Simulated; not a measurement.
**Molecular dynamics of C₃H₁₂BNO (part 1 of 5)**

C₃H₁₂BNO, computed with RKS B3LYP-D4/6-31G*.

It belongs to a series of runs on one base structure; here: dynamics from the highest image of the converged band.

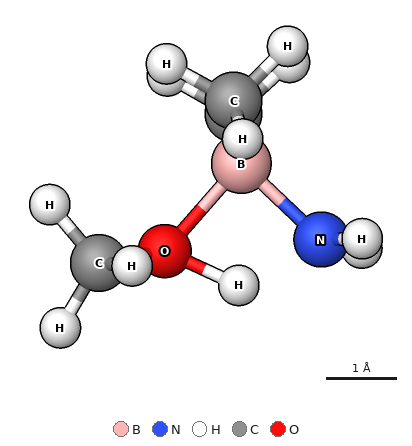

Fig. 1: The starting structure (ball-and-stick view, seen at a tilt). Bond lengths as drawn: B–C 1.60 Å, B–N 1.59 Å, B–O 1.67 Å, C–H 1.09 to 1.10 Å, C–O 1.42 Å, H–N 1.02 Å and H–O 1.18 Å.

Results in brief

```csv
quantity,value
outcome,finished
mean temperature over the second half,329 K
trajectory,"146 steps, 73 fs"
ensemble,nve
temperature in the input,100.0 K
time step,0.5 fs
potential energy (last step),−7522.0335 eV
mean-field energy (last step),−7521.5112 eV
largest force (length of the vector) (last step),2.055 eV/Å
hardware,"4 threads of Intel Xeon @ 2.50GHz (Skylake/Cascade Lake), 12 GiB of memory available, shared host"
wall time,8.5 min (CPU time 32 min)
peak memory,0.35 GiB
```

Notes

So short a trajectory is not equilibrated.

The input
```yaml
crystal:
  periodic: [false, false, false]
  atoms:
    - { symbol: B, position_ang: [0.050825, -0.326674, 0.05323] }
    - { symbol: "N", position_ang: [-0.019323, -0.115687, 1.623264] }
    - { symbol: H, position_ang: [-0.901282, 0.215057, 2.004615] }
    - { symbol: H, position_ang: [0.74999, 0.38989, 2.054311] }
    - { symbol: C, position_ang: [1.381769, 0.246938, -0.620498] }
    - { symbol: H, position_ang: [1.517155, -0.140768, -1.63856] }
    - { symbol: H, position_ang: [1.349086, 1.342824, -0.70117] }
    - { symbol: H, position_ang: [2.289461, -0.013588, -0.057939] }
    - { symbol: C, position_ang: [-1.349859, -0.069685, -0.68156] }
    - { symbol: H, position_ang: [-2.224823, -0.45498, -0.137503] }
    - { symbol: H, position_ang: [-1.507794, 1.010221, -0.808007] }
    - { symbol: H, position_ang: [-1.380941, -0.504713, -1.689155] }
    - { symbol: O, position_ang: [0.309887, -1.949471, 0.351983] }
    - { symbol: C, position_ang: [-0.60525, -2.951636, -0.069113] }
    - { symbol: H, position_ang: [-0.264286, -3.920924, 0.309507] }
    - { symbol: H, position_ang: [-1.624692, -2.762266, 0.29177] }
    - { symbol: H, position_ang: [-0.62352, -2.98411, -1.162794] }
    - { symbol: H, position_ang: [0.145998, -1.44383, 1.40212] }
basis:
  gaussian: { orbitals: "6-31G*" }
hamiltonian:
  xc: b3lyp
  dispersion: d4
md:
  timestep: 0.5
  n_steps: 146
  ensemble: nve
  temperature: 100.0
  initial_velocities: maxwell_boltzmann
  seed: 2239
```

Command:
```bash
dft run input.yaml --threads 4 --pin off --max-ram 5120MiB --backend cpu --events-out ev --progress --plain --runs-dir out
```

Log
```
Engine: dft, x86_64-unknown-linux-gnu
Functional definition: B3LYP
  parameter a0 = 0.2
  parameter ax = 0.72
  parameter ac = 0.81
  exchange = (1 - a0 - ax)*slater_x + ax*b88_x + a0*exact_x
  correlation = (1 - ac)*vwn_rpa_c + ac*lyp_c
1370 factors; integrals over basis functions are off by at most 6.8e-4 eV
mean field evaluation 1: about -7507.9732 eV, gradient 7.8e1 eV
mean field evaluation 2: about -7501.7692 eV, gradient 9.2e1 eV
mean field evaluation 4: about -7520.9335 eV, gradient 3.7e0 eV
mean field evaluation 8: about -7520.9735 eV, gradient 7.1e-2 eV
mean field -7520.97349054 eV, -276.3906778783 hartree, gradient 3.6e-5 eV, S^2 0.000000; 0 other end points of the search recorded, 0 dependent functions left out
the calculation of the forces begins
reference -7520.97371544 eV, -276.3906861434 hartree; 25, 25 occupied and 89, 89 virtual orbitals, 1370 factors
md step     0: t =     0.00 fs  T =   100.0 K  F+E_penalty+E_count = -7521.54005899 eV  E_kin = 0.206816 eV  conserved = -7521.33324299 eV  (25 SCF iters)
these checks for a lower state are left out or cut short: starts, cluster_reference, orbital_swaps, neighbouring_geometries, increment
1370 factors; integrals over basis functions are off by at most 6.8e-4 eV
mean field evaluation 16: about -7520.9528 eV, gradient 7.7e-1 eV
mean field -7520.96816622 eV, -276.3904822132 hartree, gradient 6.5e-6 eV, S^2 0.000000; 0 other end points of the search recorded, 0 dependent functions left out
the calculation of the forces begins
reference -7520.96839119 eV, -276.3904904808 hartree; 25, 25 occupied and 89, 89 virtual orbitals, 1370 factors
md step     1: t =     0.50 fs  T =    97.3 K  F+E_penalty+E_count = -7521.53444619 eV  E_kin = 0.201321 eV  conserved = -7521.33312509 eV  (30 SCF iters, 3 dispersion substeps)
[... from here on the SCF iterations and repeated set-up lines of each step are left out, up to the last step ...]
md step     2: t =     1.00 fs  T =    90.2 K  F+E_penalty+E_count = -7521.51931155 eV  E_kin = 0.186459 eV  conserved = -7521.33285270 eV  (30 SCF iters, 3 dispersion substeps)
md step     3: t =     1.50 fs  T =    80.4 K  F+E_penalty+E_count = -7521.49886717 eV  E_kin = 0.166342 eV  conserved = -7521.33252531 eV  (24 SCF iters, 3 dispersion substeps)
md step     4: t =     2.00 fs  T =    70.6 K  F+E_penalty+E_count = -7521.47822636 eV  E_kin = 0.145980 eV  conserved = -7521.33224659 eV  (24 SCF iters, 3 dispersion substeps)
md step     5: t =     2.50 fs  T =    62.7 K  F+E_penalty+E_count = -7521.46176003 eV  E_kin = 0.129663 eV  conserved = -7521.33209662 eV  (23 SCF iters, 3 dispersion substeps)
md step     6: t =     3.00 fs  T =    57.9 K  F+E_penalty+E_count = -7521.45183059 eV  E_kin = 0.119720 eV  conserved = -7521.33211052 eV  (23 SCF iters, 3 dispersion substeps)
md step     7: t =     3.50 fs  T =    56.1 K  F+E_penalty+E_count = -7521.44822720 eV  E_kin = 0.115955 eV  conserved = -7521.33227243 eV  (23 SCF iters, 3 dispersion substeps)
md step     8: t =     4.00 fs  T =    56.0 K  F+E_penalty+E_count = -7521.44842660 eV  E_kin = 0.115909 eV  conserved = -7521.33251769 eV  (24 SCF iters, 3 dispersion substeps)
md step     9: t =     4.50 fs  T =    56.0 K  F+E_penalty+E_count = -7521.44862507 eV  E_kin = 0.115876 eV  conserved = -7521.33274912 eV  (24 SCF iters, 3 dispersion substeps)
md step    10: t =     5.00 fs  T =    54.4 K  F+E_penalty+E_count = -7521.44527336 eV  E_kin = 0.112407 eV  conserved = -7521.33286631 eV  (30 SCF iters, 3 dispersion substeps)
md step    11: t =     5.50 fs  T =    50.2 K  F+E_penalty+E_count = -7521.43663964 eV  E_kin = 0.103835 eV  conserved = -7521.33280455 eV  (30 SCF iters, 3 dispersion substeps)
md step    12: t =     6.00 fs  T =    44.1 K  F+E_penalty+E_count = -7521.42378130 eV  E_kin = 0.091209 eV  conserved = -7521.33257244 eV  (30 SCF iters, 3 dispersion substeps)
md step    13: t =     6.50 fs  T =    37.8 K  F+E_penalty+E_count = -7521.41037036 eV  E_kin = 0.078108 eV  conserved = -7521.33226189 eV  (24 SCF iters, 3 dispersion substeps)
md step    14: t =     7.00 fs  T =    33.5 K  F+E_penalty+E_count = -7521.40125278 eV  E_kin = 0.069242 eV  conserved = -7521.33201091 eV  (24 SCF iters, 3 dispersion substeps)
md step    15: t =     7.50 fs  T =    33.1 K  F+E_penalty+E_count = -7521.40032869 eV  E_kin = 0.068398 eV  conserved = -7521.33193095 eV  (24 SCF iters, 3 dispersion substeps)
md step    16: t =     8.00 fs  T =    37.1 K  F+E_penalty+E_count = -7521.40885142 eV  E_kin = 0.076806 eV  conserved = -7521.33204505 eV  (24 SCF iters, 3 dispersion substeps)
md step    17: t =     8.50 fs  T =    44.9 K  F+E_penalty+E_count = -7521.42505930 eV  E_kin = 0.092775 eV  conserved = -7521.33228388 eV  (25 SCF iters, 3 dispersion substeps)
md step    18: t =     9.00 fs  T =    54.5 K  F+E_penalty+E_count = -7521.44522207 eV  E_kin = 0.112689 eV  conserved = -7521.33253326 eV  (30 SCF iters, 3 dispersion substeps)
md step    19: t =     9.50 fs  T =    64.2 K  F+E_penalty+E_count = -7521.46539555 eV  E_kin = 0.132702 eV  conserved = -7521.33269401 eV  (26 SCF iters, 3 dispersion substeps)
md step    20: t =    10.00 fs  T =    72.7 K  F+E_penalty+E_count = -7521.48298268 eV  E_kin = 0.150266 eV  conserved = -7521.33271643 eV  (30 SCF iters, 3 dispersion substeps)
md step    21: t =    10.50 fs  T =    79.8 K  F+E_penalty+E_count = -7521.49755198 eV  E_kin = 0.164949 eV  conserved = -7521.33260280 eV  (30 SCF iters, 3 dispersion substeps)
md step    22: t =    11.00 fs  T =    86.3 K  F+E_penalty+E_count = -7521.51083270 eV  E_kin = 0.178438 eV  conserved = -7521.33239519 eV  (30 SCF iters, 3 dispersion substeps)
md step    23: t =    11.50 fs  T =    93.8 K  F+E_penalty+E_count = -7521.52607376 eV  E_kin = 0.193916 eV  conserved = -7521.33215800 eV  (29 SCF iters, 3 dispersion substeps)
md step    24: t =    12.00 fs  T =   104.0 K  F+E_penalty+E_count = -7521.54703502 eV  E_kin = 0.215071 eV  conserved = -7521.33196417 eV  (27 SCF iters, 3 dispersion substeps)
md step    25: t =    12.50 fs  T =   118.4 K  F+E_penalty+E_count = -7521.57685475 eV  E_kin = 0.244973 eV  conserved = -7521.33188141 eV  (27 SCF iters, 3 dispersion substeps)
md step    26: t =    13.00 fs  T =   137.8 K  F+E_penalty+E_count = -7521.61701624 eV  E_kin = 0.285055 eV  conserved = -7521.33196148 eV  (25 SCF iters, 3 dispersion substeps)
md step    27: t =    13.50 fs  T =   161.7 K  F+E_penalty+E_count = -7521.66660201 eV  E_kin = 0.334371 eV  conserved = -7521.33223063 eV  (26 SCF iters, 3 dispersion substeps)
md step    28: t =    14.00 fs  T =   188.2 K  F+E_penalty+E_count = -7521.72198699 eV  E_kin = 0.389306 eV  conserved = -7521.33268074 eV  (26 SCF iters, 3 dispersion substeps)
md step    29: t =    14.50 fs  T =   214.6 K  F+E_penalty+E_count = -7521.77709543 eV  E_kin = 0.443839 eV  conserved = -7521.33325691 eV  (26 SCF iters, 3 dispersion substeps)
md step    30: t =    15.00 fs  T =   237.2 K  F+E_penalty+E_count = -7521.82439280 eV  E_kin = 0.490562 eV  conserved = -7521.33383119 eV  (26 SCF iters, 3 dispersion substeps)
md step    31: t =    15.50 fs  T =   252.8 K  F+E_penalty+E_count = -7521.85692197 eV  E_kin = 0.522746 eV  conserved = -7521.33417604 eV  (26 SCF iters, 3 dispersion substeps)
md step    32: t =    16.00 fs  T =   260.0 K  F+E_penalty+E_count = -7521.87163533 eV  E_kin = 0.537630 eV  conserved = -7521.33400486 eV  (26 SCF iters, 3 dispersion substeps)
md step    33: t =    16.50 fs  T =   261.1 K  F+E_penalty+E_count = -7521.87319689 eV  E_kin = 0.539996 eV  conserved = -7521.33320050 eV  (25 SCF iters, 3 dispersion substeps)
md step    34: t =    17.00 fs  T =   262.5 K  F+E_penalty+E_count = -7521.87495769 eV  E_kin = 0.542816 eV  conserved = -7521.33214128 eV  (25 SCF iters, 3 dispersion substeps)
md step    35: t =    17.50 fs  T =   271.4 K  F+E_penalty+E_count = -7521.89287463 eV  E_kin = 0.561205 eV  conserved = -7521.33166972 eV  (25 SCF iters, 3 dispersion substeps)
md step    36: t =    18.00 fs  T =   290.7 K  F+E_penalty+E_count = -7521.93359329 eV  E_kin = 0.601256 eV  conserved = -7521.33233724 eV  (25 SCF iters, 3 dispersion substeps)
md step    37: t =    18.50 fs  T =   315.9 K  F+E_penalty+E_count = -7521.98710964 eV  E_kin = 0.653378 eV  conserved = -7521.33373140 eV  (26 SCF iters, 3 dispersion substeps)
md step    38: t =    19.00 fs  T =   337.4 K  F+E_penalty+E_count = -7522.03276450 eV  E_kin = 0.697887 eV  conserved = -7521.33487774 eV  (26 SCF iters, 3 dispersion substeps)
md step    39: t =    19.50 fs  T =   347.1 K  F+E_penalty+E_count = -7522.05312264 eV  E_kin = 0.717955 eV  conserved = -7521.33516788 eV  (27 SCF iters, 3 dispersion substeps)
md step    40: t =    20.00 fs  T =   342.6 K  F+E_penalty+E_count = -7522.04313722 eV  E_kin = 0.708472 eV  conserved = -7521.33466554 eV  (25 SCF iters, 3 dispersion substeps)
md step    41: t =    20.50 fs  T =   326.9 K  F+E_penalty+E_count = -7522.00981539 eV  E_kin = 0.676044 eV  conserved = -7521.33377110 eV  (26 SCF iters, 3 dispersion substeps)
md step    42: t =    21.00 fs  T =   306.4 K  F+E_penalty+E_count = -7521.96658553 eV  E_kin = 0.633730 eV  conserved = -7521.33285575 eV  (25 SCF iters, 3 dispersion substeps)
md step    43: t =    21.50 fs  T =   287.9 K  F+E_penalty+E_count = -7521.92763519 eV  E_kin = 0.595500 eV  conserved = -7521.33213512 eV  (25 SCF iters, 3 dispersion substeps)
md step    44: t =    22.00 fs  T =   276.9 K  F+E_penalty+E_count = -7521.90437281 eV  E_kin = 0.572674 eV  conserved = -7521.33169869 eV  (27 SCF iters, 3 dispersion substeps)
md step    45: t =    22.50 fs  T =   276.7 K  F+E_penalty+E_count = -7521.90380529 eV  E_kin = 0.572233 eV  conserved = -7521.33157235 eV  (26 SCF iters, 3 dispersion substeps)
md step    46: t =    23.00 fs  T =   288.3 K  F+E_penalty+E_count = -7521.92796472 eV  E_kin = 0.596200 eV  conserved = -7521.33176469 eV  (26 SCF iters, 3 dispersion substeps)
md step    47: t =    23.50 fs  T =   310.2 K  F+E_penalty+E_count = -7521.97373725 eV  E_kin = 0.641460 eV  conserved = -7521.33227749 eV  (25 SCF iters, 3 dispersion substeps)
md step    48: t =    24.00 fs  T =   338.4 K  F+E_penalty+E_count = -7522.03293360 eV  E_kin = 0.699847 eV  conserved = -7521.33308652 eV  (26 SCF iters, 3 dispersion substeps)
md step    49: t =    24.50 fs  T =   366.9 K  F+E_penalty+E_count = -7522.09291197 eV  E_kin = 0.758823 eV  conserved = -7521.33408887 eV  (26 SCF iters, 3 dispersion substeps)
md step    50: t =    25.00 fs  T =   388.5 K  F+E_penalty+E_count = -7522.13853381 eV  E_kin = 0.803507 eV  conserved = -7521.33502721 eV  (25 SCF iters, 3 dispersion substeps)
md step    51: t =    25.50 fs  T =   397.0 K  F+E_penalty+E_count = -7522.15650585 eV  E_kin = 0.821062 eV  conserved = -7521.33544382 eV  (25 SCF iters, 3 dispersion substeps)
md step    52: t =    26.00 fs  T =   390.5 K  F+E_penalty+E_count = -7522.14244181 eV  E_kin = 0.807600 eV  conserved = -7521.33484135 eV  (25 SCF iters, 3 dispersion substeps)
md step    53: t =    26.50 fs  T =   374.5 K  F+E_penalty+E_count = -7522.10772824 eV  E_kin = 0.774514 eV  conserved = -7521.33321465 eV  (25 SCF iters, 3 dispersion substeps)
md step    54: t =    27.00 fs  T =   361.1 K  F+E_penalty+E_count = -7522.07835118 eV  E_kin = 0.746782 eV  conserved = -7521.33156906 eV  (25 SCF iters, 3 dispersion substeps)
md step    55: t =    27.50 fs  T =   361.7 K  F+E_penalty+E_count = -7522.07933663 eV  E_kin = 0.747980 eV  conserved = -7521.33135684 eV  (24 SCF iters, 3 dispersion substeps)
md step    56: t =    28.00 fs  T =   377.7 K  F+E_penalty+E_count = -7522.11392938 eV  E_kin = 0.781044 eV  conserved = -7521.33288540 eV  (24 SCF iters, 3 dispersion substeps)
md step    57: t =    28.50 fs  T =   398.7 K  F+E_penalty+E_count = -7522.15936189 eV  E_kin = 0.824491 eV  conserved = -7521.33487088 eV  (25 SCF iters, 3 dispersion substeps)
md step    58: t =    29.00 fs  T =   410.6 K  F+E_penalty+E_count = -7522.18505683 eV  E_kin = 0.849159 eV  conserved = -7521.33589751 eV  (28 SCF iters, 3 dispersion substeps)
md step    59: t =    29.50 fs  T =   405.2 K  F+E_penalty+E_count = -7522.17362476 eV  E_kin = 0.838010 eV  conserved = -7521.33561509 eV  (28 SCF iters, 3 dispersion substeps)
md step    60: t =    30.00 fs  T =   383.3 K  F+E_penalty+E_count = -7522.12728184 eV  E_kin = 0.792761 eV  conserved = -7521.33452037 eV  (28 SCF iters, 3 dispersion substeps)
md step    61: t =    30.50 fs  T =   352.1 K  F+E_penalty+E_count = -7522.06139853 eV  E_kin = 0.728148 eV  conserved = -7521.33325099 eV  (26 SCF iters, 3 dispersion substeps)
md step    62: t =    31.00 fs  T =   320.5 K  F+E_penalty+E_count = -7521.99500209 eV  E_kin = 0.662786 eV  conserved = -7521.33221600 eV  (29 SCF iters, 3 dispersion substeps)
md step    63: t =    31.50 fs  T =   296.2 K  F+E_penalty+E_count = -7521.94415761 eV  E_kin = 0.612581 eV  conserved = -7521.33157679 eV  (28 SCF iters, 3 dispersion substeps)
md step    64: t =    32.00 fs  T =   284.2 K  F+E_penalty+E_count = -7521.91902037 eV  E_kin = 0.587668 eV  conserved = -7521.33135248 eV  (28 SCF iters, 3 dispersion substeps)
md step    65: t =    32.50 fs  T =   286.1 K  F+E_penalty+E_count = -7521.92321830 eV  E_kin = 0.591705 eV  conserved = -7521.33151377 eV  (29 SCF iters, 3 dispersion substeps)
md step    66: t =    33.00 fs  T =   300.8 K  F+E_penalty+E_count = -7521.95416954 eV  E_kin = 0.622136 eV  conserved = -7521.33203384 eV  (28 SCF iters, 3 dispersion substeps)
md step    67: t =    33.50 fs  T =   324.3 K  F+E_penalty+E_count = -7522.00357459 eV  E_kin = 0.670691 eV  conserved = -7521.33288398 eV  (27 SCF iters, 3 dispersion substeps)
md step    68: t =    34.00 fs  T =   350.2 K  F+E_penalty+E_count = -7522.05814184 eV  E_kin = 0.724170 eV  conserved = -7521.33397200 eV  (28 SCF iters, 3 dispersion substeps)
md step    69: t =    34.50 fs  T =   370.6 K  F+E_penalty+E_count = -7522.10146140 eV  E_kin = 0.766430 eV  conserved = -7521.33503190 eV  (28 SCF iters, 3 dispersion substeps)
md step    70: t =    35.00 fs  T =   378.6 K  F+E_penalty+E_count = -7522.11856517 eV  E_kin = 0.783023 eV  conserved = -7521.33554183 eV  (28 SCF iters, 3 dispersion substeps)
md step    71: t =    35.50 fs  T =   371.9 K  F+E_penalty+E_count = -7522.10398532 eV  E_kin = 0.769091 eV  conserved = -7521.33489403 eV  (28 SCF iters, 3 dispersion substeps)
md step    72: t =    36.00 fs  T =   356.4 K  F+E_penalty+E_count = -7522.07013206 eV  E_kin = 0.737092 eV  conserved = -7521.33303984 eV  (27 SCF iters, 3 dispersion substeps)
md step    73: t =    36.50 fs  T =   345.9 K  F+E_penalty+E_count = -7522.04649227 eV  E_kin = 0.715349 eV  conserved = -7521.33114367 eV  (29 SCF iters, 3 dispersion substeps)
md step    74: t =    37.00 fs  T =   353.3 K  F+E_penalty+E_count = -7522.06160557 eV  E_kin = 0.730685 eV  conserved = -7521.33092061 eV  (29 SCF iters, 3 dispersion substeps)
md step    75: t =    37.50 fs  T =   380.0 K  F+E_penalty+E_count = -7522.11857154 eV  E_kin = 0.785851 eV  conserved = -7521.33272035 eV  (28 SCF iters, 3 dispersion substeps)
md step    76: t =    38.00 fs  T =   413.5 K  F+E_penalty+E_count = -7522.19023903 eV  E_kin = 0.855195 eV  conserved = -7521.33504400 eV  (28 SCF iters, 3 dispersion substeps)
md step    77: t =    38.50 fs  T =   437.2 K  F+E_penalty+E_count = -7522.24043043 eV  E_kin = 0.904136 eV  conserved = -7521.33629397 eV  (29 SCF iters, 3 dispersion substeps)
md step    78: t =    39.00 fs  T =   440.8 K  F+E_penalty+E_count = -7522.24773550 eV  E_kin = 0.911642 eV  conserved = -7521.33609398 eV  (29 SCF iters, 3 dispersion substeps)
md step    79: t =    39.50 fs  T =   424.3 K  F+E_penalty+E_count = -7522.21258849 eV  E_kin = 0.877616 eV  conserved = -7521.33497271 eV  (29 SCF iters, 3 dispersion substeps)
md step    80: t =    40.00 fs  T =   395.0 K  F+E_penalty+E_count = -7522.15045245 eV  E_kin = 0.816859 eV  conserved = -7521.33359309 eV  (26 SCF iters, 3 dispersion substeps)
md step    81: t =    40.50 fs  T =   362.4 K  F+E_penalty+E_count = -7522.08188953 eV  E_kin = 0.749493 eV  conserved = -7521.33239637 eV  (29 SCF iters, 3 dispersion substeps)
md step    82: t =    41.00 fs  T =   335.5 K  F+E_penalty+E_count = -7522.02537911 eV  E_kin = 0.693783 eV  conserved = -7521.33159607 eV  (29 SCF iters, 3 dispersion substeps)
md step    83: t =    41.50 fs  T =   320.2 K  F+E_penalty+E_count = -7521.99352963 eV  E_kin = 0.662262 eV  conserved = -7521.33126810 eV  (30 SCF iters, 3 dispersion substeps)
md step    84: t =    42.00 fs  T =   319.2 K  F+E_penalty+E_count = -7521.99156483 eV  E_kin = 0.660146 eV  conserved = -7521.33141848 eV  (30 SCF iters, 3 dispersion substeps)
md step    85: t =    42.50 fs  T =   331.2 K  F+E_penalty+E_count = -7522.01708569 eV  E_kin = 0.685070 eV  conserved = -7521.33201526 eV  (29 SCF iters, 3 dispersion substeps)
md step    86: t =    43.00 fs  T =   351.8 K  F+E_penalty+E_count = -7522.06062306 eV  E_kin = 0.727638 eV  conserved = -7521.33298547 eV  (30 SCF iters, 3 dispersion substeps)
md step    87: t =    43.50 fs  T =   373.7 K  F+E_penalty+E_count = -7522.10702013 eV  E_kin = 0.772845 eV  conserved = -7521.33417506 eV  (29 SCF iters, 3 dispersion substeps)
md step    88: t =    44.00 fs  T =   388.2 K  F+E_penalty+E_count = -7522.13823403 eV  E_kin = 0.802960 eV  conserved = -7521.33527363 eV  (29 SCF iters, 3 dispersion substeps)
md step    89: t =    44.50 fs  T =   388.2 K  F+E_penalty+E_count = -7522.13856398 eV  E_kin = 0.802799 eV  conserved = -7521.33576521 eV  (26 SCF iters, 3 dispersion substeps)
```
